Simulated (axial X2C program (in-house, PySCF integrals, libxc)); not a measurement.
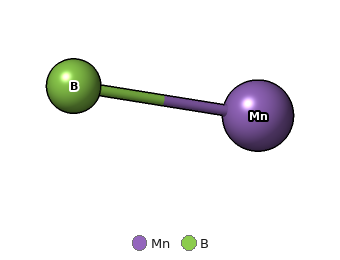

Figure 1. The molecule at the reference distance of 2.128 Å.

## Relativistic diatomic calculation for MnB

System: MnB, single determinant with M_S = 2 and |Λ| = 0 (not the lowest found).
Method: PBE0, spin-free X2C-1e, Mn dyall-cv3z, B dyall-v3z (cores contracted) (axial X2C program (in-house, PySCF integrals, libxc)).

## The input
```
{"zs": [25, 5], "q": 0, "bas": ["dyall-cv3z", "dyall-v3z"], "levels": ["PBE0", "HF", "PBEsol"], "cc": true, "r0": 2.04, "thr": -2.0, "nmax": 90, "npts": 10, "nst": 2, "ntry": 6}
```

The line is the task of a batch: nuclear charges, charge, bases, the levels to run, a first guess of the distance and further settings. This report covers PBE0 without spin-orbit coupling. The log is that of the reference distance 2.128 Å, started from orbitals converged before.

The run was one of a batch that the task file lists, launched with:
```bash
python <driver script> task.json out
```

## The program's output
```
spin-free X2C-1e  PBE0
basis functions 150  fitting functions 863  grid points 5080
iter        total energy     max residual
   1      -1183.022715136     5.21e-06
   2      -1183.022715138     3.67e-06
converged
one-electron -1690.45395142  Coulomb 532.67074428  exact exchange -13.79032326  xc functional -42.53337241  nuclear repulsion 31.08418767
```

## The points of the curve

```tsv
R (Å)	E (hartree)	dipole (D; origin at the first atom, positive when the second is positive)	highest filled (eV)	lowest empty (eV)
1.851	−1183.036146	−2.79	−5.42	−2.45
1.937	−1183.034303	−2.99	−5.23	−2.57
2.000	−1183.031331	−3.12	−5.11	−2.66
2.064	−1183.027373	−3.23	−5.01	−2.75
2.128	−1183.022715	−3.34	−4.92	−2.84
2.203	−1183.016678	−3.46	−4.82	−2.94
2.277	−1183.010260	−3.59	−4.74	−3.04
2.373	−1183.001788	−3.76	−4.63	−3.15
2.490	−1182.991494	−4.00	−4.50	−3.26
```

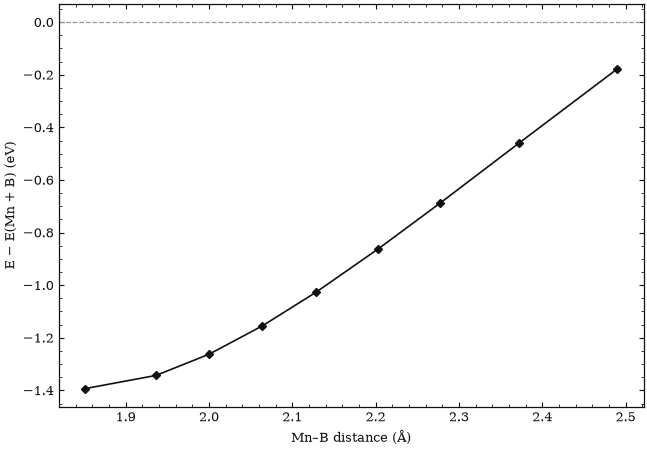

Figure 2. Energy at 9 bond lengths, for one set of occupations held fixed; the line joins the points. The lowest point is at 1.85 Å, the end of the range, so no minimum is bracketed. The lowest point lies 1.39 eV below Mn + B.

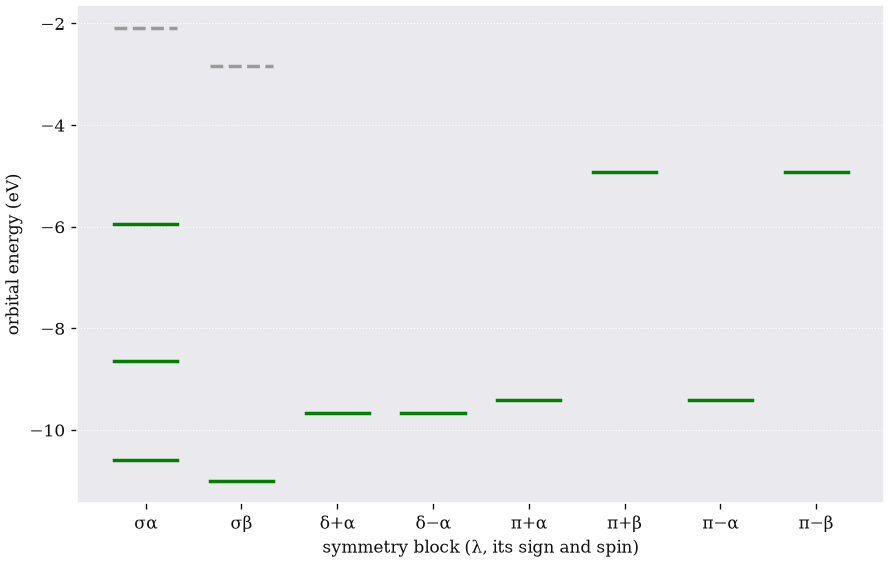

Figure 3. Orbital energies near the frontier at 2.13 Å, filled (solid) and empty (dashed); a label such as π−α means λ = −1 and α spin. The highest filled orbital (π−β; 63 % B p, 28 % Mn d) lies at −4.92 eV, the lowest empty one (σβ; 52 % B p, 28 % Mn s) at −2.84 eV.

## Summary

- outcome: converged
- largest ⟨S²⟩ along the curve: 7.58
- hardware: 1 CPU thread, shared host
- wall time: 2.8 s

## Remarks

⟨S²⟩ reaches 7.58 where a pure state of this multiplicity has 6.00, so the determinant is spin-contaminated. Caveats: 9 of the 10 points asked for were kept.
